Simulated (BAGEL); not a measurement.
# Si2H3Cl2 (SMILES Cl[SiH][SiH2]Cl) at UHF/3-21G (density fitting with qzvpp-jkfit)

What is the electronic atomisation energy of Si2H3Cl2 at UHF/3-21G (density fitting with qzvpp-jkfit)? 

The calculation is run with BAGEL 1.2.2.

20 further runs of the same task are left out: 5 that didn't finish, 15 set aside as unsound or not needed.

**1. The system as given**

Si2H3Cl2: 7 atoms, total charge 0, spin state doublet. SMILES: `Cl[SiH][SiH2]Cl`. The shape is that of a PBE0-D4/def2-TZVP optimisation. This is one conformer, not always the lowest.

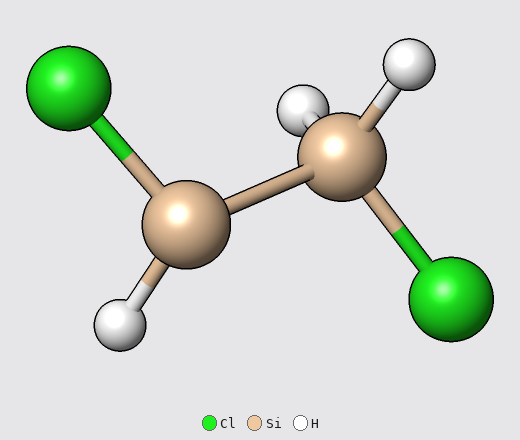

The structure, seen from a chosen angle (chlorine green, silicon light orange, hydrogen white).

**2. A single-point energy at UHF/3-21G (density fitting with qzvpp-jkfit)**

The input, job.json:

```json
{ "bagel": [

{
  "title": "molecule",
  "basis": "3-21g",
  "df_basis": "qzvpp-jkfit",
  "angstrom": "true",
  "geometry": [
    { "atom": "Cl", "xyz": [       1.207900,       0.835500,      -2.379100 ] },
    { "atom": "Si", "xyz": [       0.658900,       1.167400,      -0.419000 ] },
    { "atom": "Si", "xyz": [      -0.196500,      -0.811400,       0.480700 ] },
    { "atom": "Cl", "xyz": [      -0.796700,      -0.378300,       2.403100 ] },
    { "atom": "H", "xyz": [      -0.305200,       2.302800,      -0.399800 ] },
    { "atom": "H", "xyz": [      -1.369800,      -1.336900,      -0.263300 ] },
    { "atom": "H", "xyz": [       0.862700,      -1.847200,       0.531800 ] }
  ]
},

{ "title": "uhf", "nopen": 1 },

{ "title": "print", "file": "orbitals.molden", "orbitals": "true" }

]}
```

Run with:

```bash
BAGEL_NUM_THREADS=1 BAGEL job.json > job.out
```

The program printed:

```text
* using 1 threads per process

  ===============================================================
  ===============================================================

  *** Geometry ***

[... 23 lines left out ...]
      * DIIS with orbital gradients will be used.

  === UHF iteration (3-21g) ===
      0      -1491.08623841          0.01774194           0.17
      1      -1491.15481767          0.00695678           0.17
      2      -1491.16350702          0.00251115           0.17
[... 13 lines of this table left out ...]
     16      -1491.16544604          0.00000001           0.16
    * SCF iteration converged.

    * S^2 (UHF) is 0.7544

    * Permanent dipole moment:
           (   -0.040769,     0.055486,    -0.035516) a.u.

    * METHOD: UHF                                  3.00

    * METHOD: PRINT                                0.01

  ===============================================================
```

It took 3.6 s on 1 thread of Intel Xeon Platinum 8259CL at 2.50GHz (Skylake/Cascade Lake), shared host; peak memory 0.11 GiB.

**3. The Cl atom**

The input, calc.json:

```json
{ "bagel" : [

{
  "title" : "molecule",
  "basis" : "3-21g",
  "df_basis" : "qzvpp-jkfit",
  "angstrom" : true,
  "geometry" : [
    { "atom" : "Cl", "xyz" : [       0.000000,       0.000000,       0.000000 ] }
  ]
},

{ "title" : "uhf", "nopen" : 1 },

{ "title" : "print", "file" : "orbitals.molden", "orbitals" : true }

]}
```

Run the same way, it converges to -457.27650 Eh (log not shown).

**4. The H atom at the same level**

The input, hf.json:

```json
{ "bagel" : [

{
  "title" : "molecule",
  "basis" : "3-21g",
  "df_basis" : "qzvpp-jkfit",
  "angstrom" : true,
  "geometry" : [
    { "atom" : "H", "xyz" : [       0.000000,       0.000000,       0.000000 ] }
  ]
},

{
  "title" : "uhf",
  "nopen" : 1
},

{
  "title" : "print",
  "file" : "orbitals.molden",
  "orbitals" : true
}

]}
```

Run with:

```bash
BAGEL_NUM_THREADS=1 BAGEL hf.json > hf.out
```

The program printed:

```text
* using 1 threads per process

  ===============================================================
  ===============================================================

  *** Geometry ***

  { "atom" : "H", "xyz" : [      0.000000,      0.000000,      0.000000 ] },

  Number of auxiliary basis functions:       18

  Since a DF basis is specified, we compute 2- and 3-index integrals:
    o Being stored without compression. Storage requirement is 0.000 GB

  Number of basis functions:        2
  Number of electrons      :        1

    * METHOD: MOLECULE                             0.03

  *** Open-shell HF ***

  === Nuclear Repulsion ===
     0.0000000000

      * DIIS with orbital gradients will be used.

  === UHF iteration (3-21g) ===
      0         -0.48950371          0.09163385           0.00
      1         -0.49554995          0.02860283           0.00
      2         -0.49613575          0.00890675           0.00
      3         -0.49619861          0.00000000           0.00
    * SCF iteration converged.

    * S^2 (UHF) is 0.7500

    * Permanent dipole moment:
           (    0.000000,     0.000000,     0.000000) a.u.

    * METHOD: UHF                                  0.02

    * METHOD: PRINT                                0.00

  ===============================================================
```

It took 0.34 s on 1 thread of Intel Xeon Platinum 8259CL at 2.50GHz (Skylake/Cascade Lake), shared host.

**5. The Si atom, same level**

The input, job.json:

```json
{ "bagel" : [

{
  "title" : "molecule",
  "basis" : "3-21g",
  "df_basis" : "qzvpp-jkfit",
  "angstrom" : true,
  "geometry" : [
    { "atom" : "Si", "xyz" : [    0.000000,    0.000000,    0.000000 ] }
  ]
},
{
  "title" : "uhf",
  "nopen" : 2
},
{
  "title" : "print",
  "file" : "orbitals.molden",
  "orbitals" : true
}

]}
```

Run the same way, it converges to -287.34439 Eh (log not shown).

**6. What came out**

Level: UHF/3-21G (density fitting with qzvpp-jkfit).

| quantity | value |
| --- | --- |
| molecule: total energy | -1491.16545 Eh |
| molecule: dipole moment | 0.20 D |
| molecule: ⟨S²⟩ | 0.754 |
| Cl atom: total energy | -457.27650 Eh |
| Cl atom: dipole moment | 0.00 D |
| Cl atom: ⟨S²⟩ | 0.750 |
| H atom: total energy | -0.49620 Eh |
| H atom: dipole moment | 0.00 D |
| H atom: ⟨S²⟩ | 0.750 |
| Si atom: total energy | -287.34439 Eh |
| Si atom: dipole moment | 0.00 D |
| Si atom: ⟨S²⟩ | 2.000 |
| electronic atomisation energy | 11.839 eV |

**Reading.** Taking the molecule apart into free atoms costs 11.84 eV (273 kcal/mol), before zero-point energy and without spin-orbit coupling. Hartree–Fock lacks the correlation of the bonding pairs, which as a rule makes this value much too low; in minimal bases other errors can mask that. The basis has no polarisation functions, which makes bonds too weak.
